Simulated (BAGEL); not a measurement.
**SiClF2 (SMILES F[Si](F)Cl) at ROHF/aug-cc-pVDZ (density fitting with qzvpp-jkfit)**

What is the vertical doublet–quartet gap of SiClF2 at ROHF/aug-cc-pVDZ (density fitting with qzvpp-jkfit)? 

The calculation is run with BAGEL 1.2.2.

## 1. The molecule

The species is SiClF2 (4 atoms), meant as a doublet with charge 0. SMILES: `F[Si](F)Cl`. Geometry: relaxed at PBE0-D4/def2-TZVP.

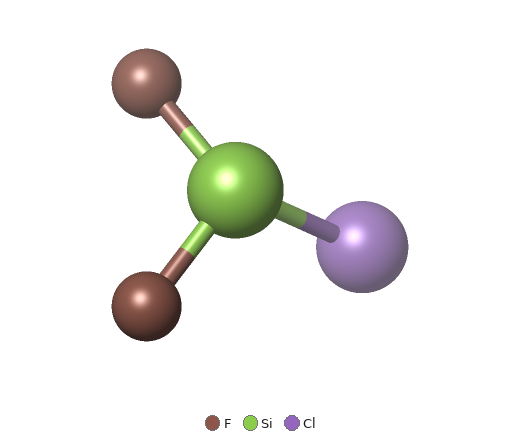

Viewed from a chosen angle; fluorine brown, silicon green, chlorine purple.

## 2. The energy at ROHF/aug-cc-pVDZ (density fitting with qzvpp-jkfit)

input.json reads:

```json
{ "bagel": [

{
  "title": "molecule",
  "basis": "aug-cc-pvdz.json",
  "df_basis": "qzvpp-jkfit",
  "angstrom": "true",
  "geometry": [
    { "atom": "F", "xyz": [       1.308200,       0.129000,       0.798000 ] },
    { "atom": "Si", "xyz": [       0.221200,      -0.316500,      -0.265700 ] },
    { "atom": "F", "xyz": [      -0.871800,      -1.157400,       0.514900 ] },
    { "atom": "Cl", "xyz": [      -0.657600,       1.344900,      -1.047300 ] }
  ]
},

{
  "title": "rohf",
  "nopen": 1
},

{
  "title": "print",
  "file": "orbitals.molden",
  "orbitals": "true"
}

]}
```

The basis set aug-cc-pVDZ is read from a file made from the Basis Set Exchange's data (not shown).

Run with:

```
$ BAGEL_NUM_THREADS=1 BAGEL input.json > input.out
```

The log of the run:

```text
* using 1 threads per process

  ===============================================================
  ===============================================================

  *** Geometry ***

  { "atom" : "F", "xyz" : [      2.472140,      0.243775,      1.508001 ] },
  { "atom" : "Si", "xyz" : [      0.418007,     -0.598098,     -0.502100 ] },
  { "atom" : "F", "xyz" : [     -1.647463,     -2.187169,      0.973020 ] },
  { "atom" : "Cl", "xyz" : [     -1.242684,      2.541493,     -1.979110 ] },

  Number of auxiliary basis functions:      410

  Since a DF basis is specified, we compute 2- and 3-index integrals:
    o Being stored without compression. Storage requirement is 0.033 GB

  Number of basis functions:      100
  Number of electrons      :       49

    * METHOD: MOLECULE                             0.19

  *** Open-shell HF ***

  === Nuclear Repulsion ===
   217.5992999081

      * DIIS with orbital gradients will be used.

  === ROHF iteration (aug-cc-pvdz.json) ===
      0       -947.12461063          0.03641445           0.16
      1       -947.33338155          0.02769541           0.17
      2       -947.41829973          0.01586221           0.16
      3       -947.47218309          0.00138800           0.16
      4       -947.47325312          0.00047588           0.15
      5       -947.47347806          0.00012979           0.16
      6       -947.47352051          0.00003152           0.15
      7       -947.47353521          0.00000841           0.16
      8       -947.47353732          0.00000301           0.16
      9       -947.47353773          0.00000133           0.16
     10       -947.47353773          0.00000046           0.16
     11       -947.47353770          0.00000017           0.16
     12       -947.47353771          0.00000008           0.16
     13       -947.47353771          0.00000003           0.17
     14       -947.47353772          0.00000001           0.17
    * SCF iteration converged.

    * S^2 (ROHF) is 0.7500

    * Permanent dipole moment:
           (   -0.170272,     0.187347,     0.462197) a.u.

    * METHOD: ROHF                                 2.59

    * METHOD: PRINT                                0.03

  ===============================================================
```

It took 3 s on 1 thread of Arm Neoverse V1, shared host.

## 3. The quartet, same level

calc.json reads:

```json
{ "bagel" : [

{
  "title" : "molecule",
  "basis" : "aug-cc-pvdz.json",
  "df_basis" : "qzvpp-jkfit",
  "angstrom" : "true",
  "geometry" : [
    { "atom" : "F", "xyz" : [       1.308200,       0.129000,       0.798000 ] },
    { "atom" : "Si", "xyz" : [       0.221200,      -0.316500,      -0.265700 ] },
    { "atom" : "F", "xyz" : [      -0.871800,      -1.157400,       0.514900 ] },
    { "atom" : "Cl", "xyz" : [      -0.657600,       1.344900,      -1.047300 ] }
  ]
},

{ "title" : "rohf", "nopen" : 3 },

{ "title" : "print", "file" : "orbitals.molden", "orbitals" : "true" }

]}
```

The basis set aug-cc-pVDZ is read from a file made from the Basis Set Exchange's data (not shown).

Run with:

```
$ BAGEL_NUM_THREADS=1 BAGEL calc.json > calc.out
```

The log of the run:

```text
* using 1 threads per process

  ===============================================================
  ===============================================================

  *** Geometry ***

  { "atom" : "F", "xyz" : [      2.472140,      0.243775,      1.508001 ] },
  { "atom" : "Si", "xyz" : [      0.418007,     -0.598098,     -0.502100 ] },
  { "atom" : "F", "xyz" : [     -1.647463,     -2.187169,      0.973020 ] },
  { "atom" : "Cl", "xyz" : [     -1.242684,      2.541493,     -1.979110 ] },

  Number of auxiliary basis functions:      410

  Since a DF basis is specified, we compute 2- and 3-index integrals:
    o Being stored without compression. Storage requirement is 0.033 GB

  Number of basis functions:      100
  Number of electrons      :       49

    * METHOD: MOLECULE                             0.19

  *** Open-shell HF ***

  === Nuclear Repulsion ===
   217.5992999081

      * DIIS with orbital gradients will be used.

  === ROHF iteration (aug-cc-pvdz.json) ===
      0       -946.79093209          0.03680437           0.16
      1       -946.96062705          0.03100569           0.16
      2       -947.05729122          0.01833128           0.16
      3       -947.13494699          0.00184034           0.15
      4       -947.13841482          0.00086032           0.16
      5       -947.14034824          0.00078012           0.16
      6       -947.14245419          0.00062376           0.16
      7       -947.14508228          0.00032946           0.16
      8       -947.14556979          0.00026708           0.16
      9       -947.14573858          0.00034523           0.16
     10       -947.14575834          0.00005684           0.16
     11       -947.14578173          0.00004176           0.16
     12       -947.14578556          0.00002092           0.16
     13       -947.14578751          0.00001494           0.16
     14       -947.14579002          0.00001190           0.16
     15       -947.14579008          0.00000964           0.16
     16       -947.14579213          0.00000702           0.16
     17       -947.14579269          0.00000480           0.16
     18       -947.14579173          0.00000245           0.16
     19       -947.14579131          0.00000132           0.16
     20       -947.14579130          0.00000103           0.16
     21       -947.14579105          0.00000077           0.16
     22       -947.14579111          0.00000066           0.16
     23       -947.14579113          0.00000058           0.16
     24       -947.14579113          0.00000056           0.16
     25       -947.14579111          0.00000056           0.16
     26       -947.14579110          0.00000056           0.16
     27       -947.14579110          0.00000056           0.16
     28       -947.14579110          0.00000055           0.17
     29       -947.14579109          0.00000054           0.16
     30       -947.14579109          0.00000054           0.16
     31       -947.14579110          0.00000054           0.16
     32       -947.14579110          0.00000052           0.16
     33       -947.14579113          0.00000045           0.16
     34       -947.14579113          0.00000037           0.17
     35       -947.14579111          0.00000031           0.17
     36       -947.14579110          0.00000026           0.17
     37       -947.14579109          0.00000022           0.17
     38       -947.14579107          0.00000020           0.17
     39       -947.14579107          0.00000016           0.17
     40       -947.14579107          0.00000014           0.17
     41       -947.14579106          0.00000011           0.16
     42       -947.14579107          0.00000009           0.17
     43       -947.14579108          0.00000008           0.16
     44       -947.14579108          0.00000008           0.17
     45       -947.14579108          0.00000008           0.16
     46       -947.14579108          0.00000007           0.17
     47       -947.14579108          0.00000006           0.17
     48       -947.14579108          0.00000004           0.16
     49       -947.14579108          0.00000003           0.17
     50       -947.14579108          0.00000003           0.17
     51       -947.14579108          0.00000003           0.16
     52       -947.14579108          0.00000003           0.16
     53       -947.14579108          0.00000003           0.16
     54       -947.14579108          0.00000003           0.16
     55       -947.14579108          0.00000003           0.17
     56       -947.14579108          0.00000003           0.16
     57       -947.14579108          0.00000003           0.16
     58       -947.14579108          0.00000003           0.16
     59       -947.14579108          0.00000003           0.16
     60       -947.14579108          0.00000003           0.17
     61       -947.14579108          0.00000003           0.16
     62       -947.14579108          0.00000003           0.16
     63       -947.14579108          0.00000003           0.16
     64       -947.14579108          0.00000003           0.16
     65       -947.14579108          0.00000003           0.16
     66       -947.14579108          0.00000002           0.17
     67       -947.14579108          0.00000002           0.16
     68       -947.14579108          0.00000002           0.16
     69       -947.14579108          0.00000002           0.17
     70       -947.14579108          0.00000002           0.16
     71       -947.14579108          0.00000001           0.16
     72       -947.14579108          0.00000001           0.16
     73       -947.14579108          0.00000001           0.16
     74       -947.14579108          0.00000001           0.16
     75       -947.14579108          0.00000001           0.16
     76       -947.14579108          0.00000001           0.16
     77       -947.14579108          0.00000001           0.16
    * SCF iteration converged.

    * S^2 (ROHF) is 3.7500

    * Permanent dipole moment:
           (   -0.580697,     1.014856,    -0.127816) a.u.

    * METHOD: ROHF                                12.81

    * METHOD: PRINT                                0.03

  ===============================================================
```

Wall time 13 s (1 thread of Arm Neoverse V1, shared host).

## 4. Results

At ROHF/aug-cc-pVDZ (density fitting with qzvpp-jkfit):

| quantity | value |
| --- | --- |
| doublet: total energy | -947.47354 Eh |
| doublet: dipole moment | 1.34 D |
| doublet: ⟨S²⟩ | 0.750 |
| quartet: total energy | -947.14579 Eh |
| quartet: dipole moment | 2.99 D |
| quartet: ⟨S²⟩ | 3.750 |
| vertical energy of the quartet above the doublet | 8.918 eV |

What this shows: At this shape the quartet lies 8.92 eV (206 kcal/mol) above the doublet.
